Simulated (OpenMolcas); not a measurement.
**doublet C2Si+: a chain of runs**

Wanted: the energy (UHF/STO-3G), then the energy (CASSCF(5,5)/STO-3G), then a single-point energy (CASPT2(5,5)/STO-3G), then the energy (SC-NEVPT2(5,5)/STO-3G), then the energy (MRCI(5,5)/STO-3G) of doublet C2Si+. 

The results are computed with OpenMolcas 26.06.

**1. Starting point**

C2Si+: 3 atoms, total charge +1, spin state doublet. Geometry: relaxed at GFN2-xTB. That shape belongs to the parent species and isn't relaxed for this state.

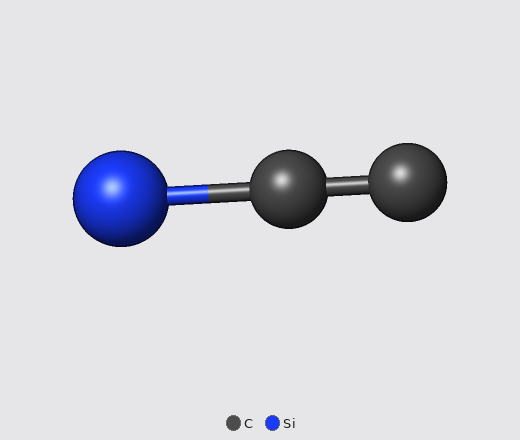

Viewed from a chosen angle; carbon dark grey, silicon blue.

**2. The energy at UHF/STO-3G (run 1)**

The input, step1.inp:

```
&GATEWAY
  BASLIB
  $CurrDir
  COORD
  3
  bohr
  C     -2.10105420     1.39369191    -0.98789213
  C     -0.25543428     0.16860136    -0.12018658
  Si     2.35648848    -1.56231218     1.10807871
  BASIS
  STO-3G
  GROUP
  NoSym

&SEWARD

&SCF
  UHF
  CHARGE
  1
  SPIN
  2
  SCRAMBLE
  0.25
  PRORBITALS
  1 1
```

The basis set STO-3G is read from a file made from the Basis Set Exchange's data (not shown).

Command:

```sh
$ export MOLCAS_MEM=1860
$ pymolcas step1.inp > step1.log
```

Log:

```text
--- Start Module: gateway ---
[...]
--- Stop Module: gateway /rc=_RC_ALL_IS_WELL_ ---
--- Start Module: seward ---
[...]
      Basis functions           19
--- Stop Module: seward /rc=_RC_ALL_IS_WELL_ ---
--- Start Module: scf ---
[...]
       Convergence after  43 Iterations
[...]
::    Total SCF energy                               -360.0327658029
[...]
      Total spin, S                                     0.8347064344
[...]
      Total electronic charge=   25.000000
      Total            charge=    1.000000
[...]
      Dipole Moment (debye):
      Origin of the operator (angstrom)=    0.3833   -0.2541    0.1802
                   X=  1.7595E+00               Y= -1.1659E+00               Z=  8.2741E-01           Total=  2.2671E+00
      Center of Charge (angstrom)
[...]
--- Stop Module: scf /rc=_RC_ALL_IS_WELL_ ---
[...]
```

It took 2.4 s on 1 thread of Arm Neoverse V1, shared host; peak memory 0.37 GiB.

**3. The energy at CASSCF(5,5)/STO-3G (run 2)**

The input, step2.inp:

```
* C2Si CASSCF

&gateway
 baslib
 $CurrDir
 coord
 3
 bohr
 C     -2.10105420     1.39369191    -0.98789213
 C     -0.25543428     0.16860136    -0.12018658
 Si     2.35648848    -1.56231218     1.10807871
 basis
 STO-3G
 group
 NoSym

&seward

&rasscf
 fileorb
 $CurrDir/step1.UnaOrb
 spin
 2
 nactel
 5 0 0
 inactive
 10
 ras2
 5
 orblisting
 Nothing
 orbappear
 Compact
```

The basis set STO-3G is read from a file made from the Basis Set Exchange's data (not shown).

Command:

```sh
$ export MOLCAS_MEM=1860
$ pymolcas step2.inp > step2.log
```

Log:

```text
--- Start Module: gateway ---
[...]
--- Stop Module: gateway /rc=_RC_ALL_IS_WELL_ ---
--- Start Module: seward ---
[...]
      Basis functions           19
--- Stop Module: seward /rc=_RC_ALL_IS_WELL_ ---
--- Start Module: rasscf ---
[...]
      Number of active orbitals                  5
[...]
      Spin quantum number                      0.5
[...]
      Active orbitals                            5
[...]
      Number of CSFs                            75
[...]
      Number of root(s) required                 1
[...]
      Convergence after 10 iterations
[...]
      printout of CI-coefficients larger than  0.05 for root  1
      energy=    -360.101583
      conf/sym  11111     Coeff  Weight
             1  22u00  -0.92992 0.86476
             6  2udu0  -0.13628 0.01857
             9  u2d0u   0.13628 0.01857
            16  2uud0  -0.07018 0.00492
            19  u2u0d   0.07018 0.00492
            30  20u20  -0.16363 0.02677
[...]
      Natural orbitals and occupation numbers for root  1
      sym 1:   1.883832   1.883832   1.000000   0.116168   0.116168
      ************************************************************************************************************************
      *                                                    Final results                                                     *
[...]
::    RASSCF root number  1 Total energy:   -360.10158310
[...]
      Total electronic charge=   25.000000
      Total            charge=    1.000000
[...]
      Dipole Moment (debye):
      Origin of the operator (angstrom)=    0.3833   -0.2541    0.1802
                   X=  1.9458E+00               Y= -1.2894E+00               Z=  9.1504E-01           Total=  2.5072E+00
      Center of Charge (angstrom)
[...]
--- Stop Module: rasscf /rc=_RC_ALL_IS_WELL_ ---
[...]
```

It took 1.9 s on 1 thread of Arm Neoverse V1, shared host; peak memory 0.37 GiB.

**4. The energy at CASPT2(5,5)/STO-3G (run 3)**

The input, step3.input:

```
&GATEWAY
 BASLIB=$CurrDir
 COORD
 3
 bohr
 C     -2.10105420     1.39369191    -0.98789213
 C     -0.25543428     0.16860136    -0.12018658
 Si     2.35648848    -1.56231218     1.10807871
 BASIS=STO-3G
 GROUP=NoSym

&SEWARD

&RASSCF
 FILEORB=$CurrDir/step2.RasOrb
 SPIN=2
 NACTEL=5 0 0
 INACTIVE=10
 RAS2=5
 ORBLISTING=Nothing
 ORBAPPEAR=Compact

&CASPT2
 IMAGINARY=0.1
 FROZEN=7
```

The basis set STO-3G is read from a file made from the Basis Set Exchange's data (not shown).

Command:

```sh
$ export MOLCAS_MEM=1860
$ pymolcas step3.input > step3.log
```

Log:

```text
--- Start Module: gateway ---
[...]
--- Stop Module: gateway /rc=_RC_ALL_IS_WELL_ ---
[...]
      Basis functions           19
[...]
--- Start Module: rasscf ---
[...]
      Number of active orbitals                  5
[...]
      Spin quantum number                      0.5
[...]
      Active orbitals                            5
[...]
      Number of CSFs                            75
[...]
      Number of root(s) required                 1
[...]
      Convergence after  4 iterations
[...]
      printout of CI-coefficients larger than  0.05 for root  1
      energy=    -360.101583
      conf/sym  11111     Coeff  Weight
             1  22u00  -0.92993 0.86476
             6  2udu0  -0.13628 0.01857
             9  u2d0u   0.13628 0.01857
            16  2uud0  -0.07017 0.00492
            19  u2u0d   0.07017 0.00492
            30  20u20  -0.16363 0.02677
[...]
      Natural orbitals and occupation numbers for root  1
      sym 1:   1.883832   1.883832   1.000000   0.116168   0.116168
      ************************************************************************************************************************
      *                                                    Final results                                                     *
[...]
::    RASSCF root number  1 Total energy:   -360.10158310
[...]
      Total electronic charge=   25.000000
      Total            charge=    1.000000
[...]
      Dipole Moment (debye):
      Origin of the operator (angstrom)=    0.3833   -0.2541    0.1802
                   X=  1.9458E+00               Y= -1.2894E+00               Z=  9.1503E-01           Total=  2.5072E+00
      Center of Charge (angstrom)
[...]
--- Stop Module: rasscf /rc=_RC_ALL_IS_WELL_ ---
--- Start Module: caspt2 ---
[...]
 ###    WARNING: User changed nr of frozen orbitals.                         ###
 ###############################################################################
[...]
      E2 (Variational):          -0.0778181646
      Total energy:            -360.1794012692
[...]
      Reference weight:           0.95602
[...]
::    CASPT2 Root  1     Total energy:   -360.17940127
[...]
--- Stop Module: caspt2 /rc=_RC_ALL_IS_WELL_ ---
[...]
```

It took 1.8 s on 1 thread of Arm Neoverse V1, shared host; peak memory 0.37 GiB.

**5. The energy at SC-NEVPT2(5,5)/STO-3G (run 4)**

The input, step4.input:

```
&GATEWAY
  BasLib=$CurrDir
  Coord
  3
  bohr
  C     -2.10105420     1.39369191    -0.98789213
  C     -0.25543428     0.16860136    -0.12018658
  Si     2.35648848    -1.56231218     1.10807871
  Basis=STO-3G
  Group=NoSym

&SEWARD

&RASSCF
  FileOrb=$CurrDir/step2.RasOrb
  Spin=2
  Nactel=5 0 0
  Inactive=10
  Ras2=5
  OrbListing=Nothing
  OrbAppear=Compact

&CASPT2
  SC-NEVPT2
  Frozen=7
```

The basis set STO-3G is read from a file made from the Basis Set Exchange's data (not shown).

Command:

```sh
$ export MOLCAS_MEM=1860
$ pymolcas step4.input > step4.log
```

Log:

```text
--- Start Module: gateway ---
[...]
--- Stop Module: gateway /rc=_RC_ALL_IS_WELL_ ---
[...]
      Basis functions           19
[...]
--- Start Module: rasscf ---
[...]
      Number of active orbitals                  5
[...]
      Spin quantum number                      0.5
[...]
      Active orbitals                            5
[...]
      Number of CSFs                            75
[...]
      Number of root(s) required                 1
[...]
      Convergence after  4 iterations
[...]
      printout of CI-coefficients larger than  0.05 for root  1
      energy=    -360.101583
      conf/sym  11111     Coeff  Weight
             1  22u00  -0.92993 0.86476
             6  2udu0  -0.13628 0.01857
             9  u2d0u   0.13628 0.01857
            16  2uud0  -0.07017 0.00492
            19  u2u0d   0.07017 0.00492
            30  20u20  -0.16363 0.02677
[...]
      Natural orbitals and occupation numbers for root  1
      sym 1:   1.883832   1.883832   1.000000   0.116168   0.116168
      ************************************************************************************************************************
      *                                                    Final results                                                     *
[...]
::    RASSCF root number  1 Total energy:   -360.10158310
[...]
      Total electronic charge=   25.000000
      Total            charge=    1.000000
[...]
      Dipole Moment (debye):
      Origin of the operator (angstrom)=    0.3833   -0.2541    0.1802
                   X=  1.9458E+00               Y= -1.2894E+00               Z=  9.1503E-01           Total=  2.5072E+00
      Center of Charge (angstrom)
[...]
--- Stop Module: rasscf /rc=_RC_ALL_IS_WELL_ ---
--- Start Module: caspt2 ---
[...]
 ###    WARNING: User changed nr of frozen orbitals.                         ###
 ###############################################################################
[...]
      E2 (Variational):          -0.0755085371
[...]
      E2 (Variational):          -0.0747882117
      Total energy:            -360.1763713162
[...]
      Reference weight:           0.96117
[...]
::    SC-NEVPT2 Root  1     Total energy:   -360.17637132
[...]
--- Stop Module: caspt2 /rc=_RC_ALL_IS_WELL_ ---
[...]
```

Wall time 1.8 s (1 thread of Arm Neoverse V1, shared host); peak memory 0.37 GiB.

**6. The energy at MRCI(5,5)/STO-3G (run 5)**

The input, step5.input:

```
* C2Si MRCI

&GATEWAY
  BasLib = $CurrDir
  Coord
  3
  bohr
  C     -2.10105420     1.39369191    -0.98789213
  C     -0.25543428     0.16860136    -0.12018658
  Si     2.35648848    -1.56231218     1.10807871
  Basis = STO-3G
  Group = NoSym

&SEWARD

&RASSCF
  FileOrb = $CurrDir/step2.RasOrb
  Spin = 2
  Nactel = 5 0 0
  Inactive = 10
  Ras2 = 5
  OrbListing = Nothing
  OrbAppear = Compact

&MOTRA
  LumOrb
  Frozen = 7

&GUGA
  Electrons = 11
  Spin = 2
  Inactive = 3
  Active = 5
  CIAll = 1

&MRCI
  SDCI
```

The basis set STO-3G is read from a file made from the Basis Set Exchange's data (not shown).

Command:

```sh
$ export MOLCAS_MEM=1860
$ pymolcas step5.input > step5.log
```

Log:

```text
--- Start Module: gateway ---
[...]
--- Stop Module: gateway /rc=_RC_ALL_IS_WELL_ ---
[...]
      Basis functions           19
[...]
      Number of active orbitals                  5
[...]
      Spin quantum number                      0.5
[...]
      Active orbitals                            5
[...]
      Number of CSFs                            75
[...]
      Number of root(s) required                 1
[...]
      Convergence after  4 iterations
[...]
      printout of CI-coefficients larger than  0.05 for root  1
      energy=    -360.101583
      conf/sym  11111     Coeff  Weight
             1  22u00  -0.92993 0.86476
             6  2udu0  -0.13628 0.01857
             9  u2d0u   0.13628 0.01857
            16  2uud0  -0.07017 0.00492
            19  u2u0d   0.07017 0.00492
            30  20u20  -0.16363 0.02677
[...]
      Natural orbitals and occupation numbers for root  1
      sym 1:   1.883832   1.883832   1.000000   0.116168   0.116168
      ************************************************************************************************************************
      *                                                    Final results                                                     *
[...]
::    RASSCF root number  1 Total energy:   -360.10158310
[...]
      Dipole Moment (debye):
      Origin of the operator (angstrom)=    0.3833   -0.2541    0.1802
                   X=  1.9458E+00               Y= -1.2894E+00               Z=  9.1503E-01           Total=  2.5072E+00
      Center of Charge (angstrom)
[...]
      *** WARNING: Default frozen orbitals is overwritten by user input.
      *** Default values:   4
[...]
--- Start Module: guga ---
[...]
--- Stop Module: guga /rc=_RC_ALL_IS_WELL_ ---
--- Start Module: mrci ---
[...]
       (But an ACPF correction will be computed)
       USE THE DEFAULT ACPF G-VALUE GFAC=  0.18181818181818182
[...]
                      CI ENERGY:  -360.20056655
[...]
                ACPF CORRECTION:    -0.00766159
[...]
      Total electronic charge=   25.000000
      Total            charge=    1.000000
[...]
     ACPF CORRECTION:     -0.00766159
[...]
  CI State   1     Total energy:   -360.20056655     QDav:     -0.00952805     QACPF:     -0.00766159
[...]
--- Stop Module: mrci /rc=_RC_ALL_IS_WELL_ ---
[...]
```

Run time: 4.8 s. Hardware: 1 thread of Arm Neoverse V1, shared host; peak memory 0.37 GiB.

**7. Outcome**

```
                                             quantity          value
                      run 1, UHF/STO-3G: total energy  -360.03277 Eh
run 1, UHF/STO-3G: HOMO energy (highest over α and β)      -16.42 eV
 run 1, UHF/STO-3G: LUMO energy (lowest over α and β)       -3.48 eV
                              run 1, UHF/STO-3G: ⟨S²⟩          1.531
              run 2, CASSCF(5,5)/STO-3G: total energy  -360.10158 Eh
              run 3, CASPT2(5,5)/STO-3G: total energy  -360.17940 Eh
           run 4, SC-NEVPT2(5,5)/STO-3G: total energy  -360.17637 Eh
                run 5, MRCI(5,5)/STO-3G: total energy  -360.20057 Eh
```

What this shows: ⟨S²⟩ (run 1, UHF/STO-3G) is 1.53 where a pure doublet has 0.75: the reference is spin-contaminated. Mulliken charges (run 3, CASPT2(5,5)/STO-3G) of the CASSCF density run from -0.31 on C2 to +1.11 on Si3. Mulliken charges (run 4, SC-NEVPT2(5,5)/STO-3G) of the CASSCF density run from -0.31 on C2 to +1.11 on Si3.
